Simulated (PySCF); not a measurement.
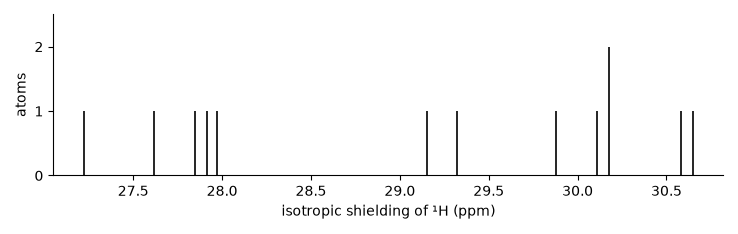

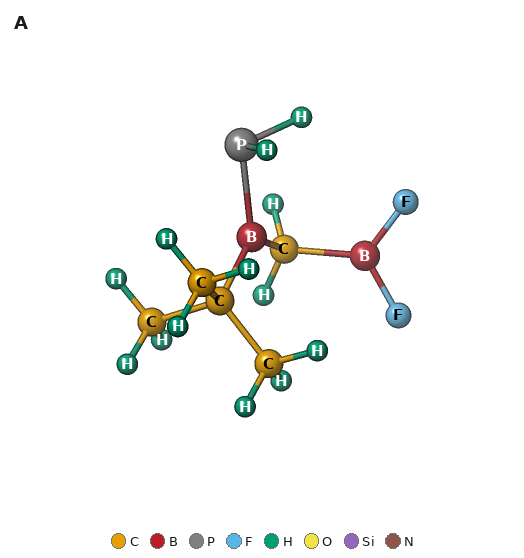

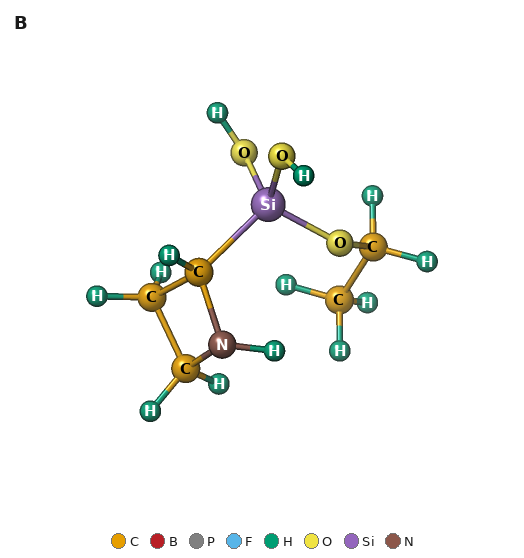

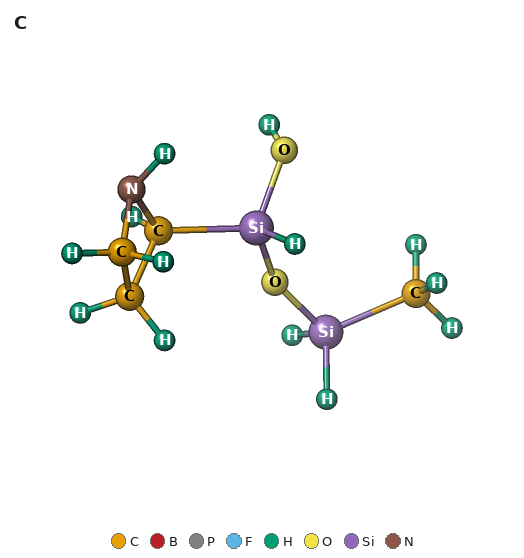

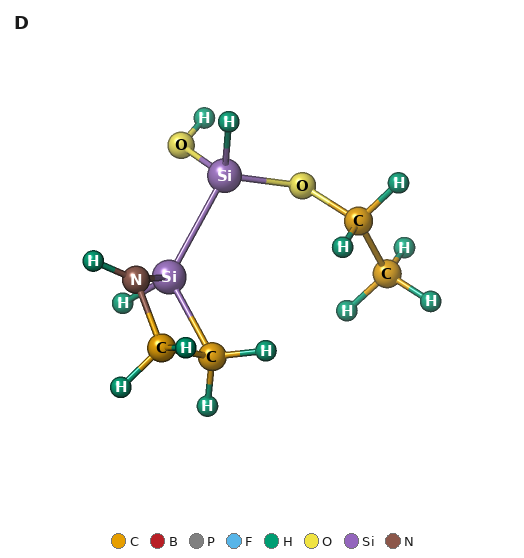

The sticks are computed shieldings of one of the molecules, for one fixed geometry (GFN2-xTB) with near-equal lines merged to their mean. Low shielding means a high chemical shift. Method: GIAO PBE0/pcSseg-1 NMR shielding, non-relativistic, gas phase (PySCF 2.14.0).

**Match the spectrum to a structure.**

B, `CCO[Si](O)(O)[C@H]1CCN1`. Its 13 H atoms give lines at 27.22, 27.62, 27.85, 27.91, 27.97, 29.15, 29.32, 29.88, 30.11, 30.18 (2 atoms), 30.58, 30.65 ppm.

The geometry is semi-empirical. Around B, P, Si such bond lengths and angles can be off by a tenth of an ångström or more and by several degrees, and values that hang on the shape move with them.

Time and hardware: 4 timed runs behind this (PBE0/pcSseg-1 NMR shielding; inputs of 22 to 23 atoms) took 94 s to 2.5 min of wall time each, on one thread of Intel Xeon at 2.5 GHz or Intel Xeon at 2.7 GHz. The hosts were shared with other jobs.
